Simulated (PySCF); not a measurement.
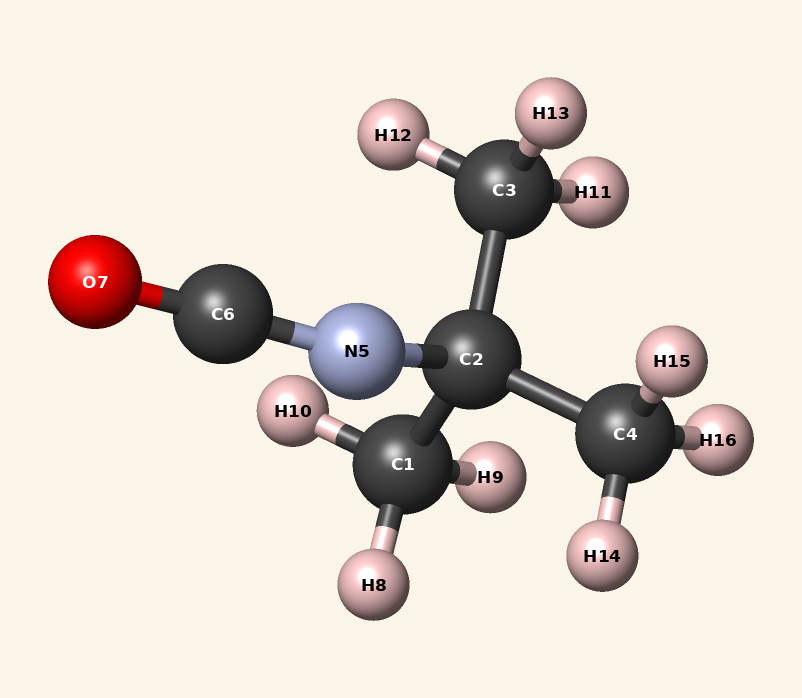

Every bond is drawn as one stick. The geometry was computed by an optimisation with PBE0-D3(BJ)/def2-SVP. No frequency run is at hand to confirm it as a minimum. Computed with PBE0/pcSseg-1 in acetonitrile (IEF-PCM) (PySCF 2.14.0).

Question: Which bond has the lowest Mayer bond order?

Answer: C2–N5, 0.82, at 1.446 Å.

List the Mayer bond orders of C1–H8, C1–H9, C1–H10, C1–C2, C2–C4, C2–N5, C3–H11, C3–H12, C3–H13, C4–H14, C4–H15, C4–H16, N5–C6, C6–O7 (one bond of each equivalent set). Atoms whose distances differ by more than 0.02 Å in this geometry are listed apart.

```json
{"bond": "C1–H8", "Mayer order": "0.96", "length (Å)": "1.099"}
{"bond": "C1–H9", "Mayer order": "0.95", "length (Å)": "1.100"}
{"bond": "C1–H10", "Mayer order": "0.96", "length (Å)": "1.101"}
{"bond": "C1–C2", "Mayer order": "1.02", "length (Å)": "1.530"}
{"bond": "C2–C4", "Mayer order": "1.01", "length (Å)": "1.528"}
{"bond": "C2–N5", "Mayer order": "0.82", "length (Å)": "1.446"}
{"bond": "C3–H11", "Mayer order": "0.95", "length (Å)": "1.100"}
{"bond": "C3–H12", "Mayer order": "0.96", "length (Å)": "1.101"}
{"bond": "C3–H13", "Mayer order": "0.96", "length (Å)": "1.100"}
{"bond": "C4–H14", "Mayer order": "0.96", "length (Å)": "1.100"}
{"bond": "C4–H15", "Mayer order": "0.96", "length (Å)": "1.100"}
{"bond": "C4–H16", "Mayer order": "0.96", "length (Å)": "1.100"}
{"bond": "N5–C6", "Mayer order": "2.05", "length (Å)": "1.198"}
{"bond": "C6–O7", "Mayer order": "1.98", "length (Å)": "1.173"}
```

The PBE0/pcSseg-1 NMR shielding run behind this (16 atoms in its input) took 18 s on one thread of Arm Neoverse V1, with a peak memory of 1 GiB. The host was shared with other jobs.
